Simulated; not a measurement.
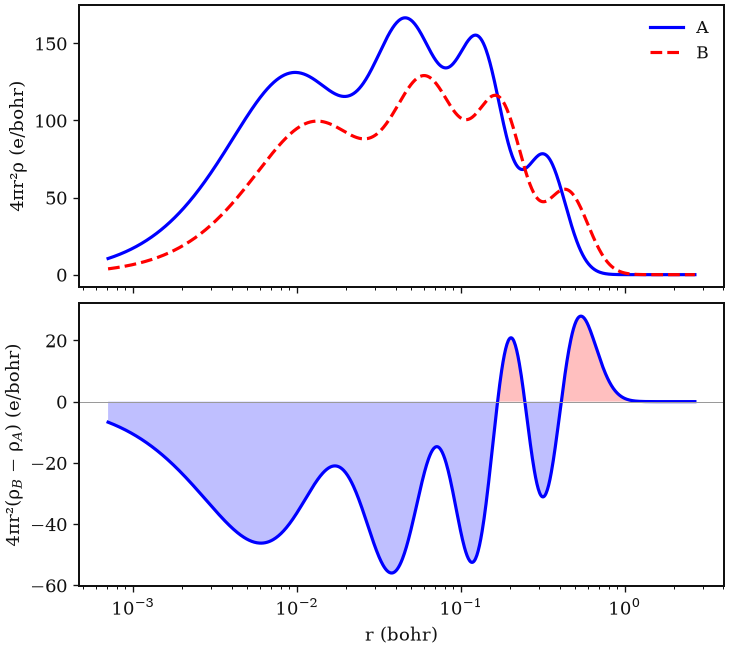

Two nuclei with the same 47 electrons, [Kr] 4d10 4f1 (open shells shared over both j by 2j + 1), were computed: Fr⁴⁰⁺; Lu²⁴⁺. Method: Dirac Kohn-Sham, PBE, spin-unpolarised, spherical densities, finite nucleus; computed with the in-house radial solver.

The plot shows both radial densities and the radial density of run B less that of run A; on the logarithmic r axis, areas aren't charges.

**Which run is A and which is B? Where does the charge move?**

A is Fr⁴⁰⁺; B is Lu²⁴⁺. B holds 8.9 electrons more than A where the difference is positive (most at r = 0.54 bohr) and 8.9 electrons fewer where it is negative (most at r = 0.038 bohr), with no net change. The larger nuclear charge draws every shell in.

Run times: two timed runs behind this took 0.17 s of wall time each, on one thread (processor not recorded).
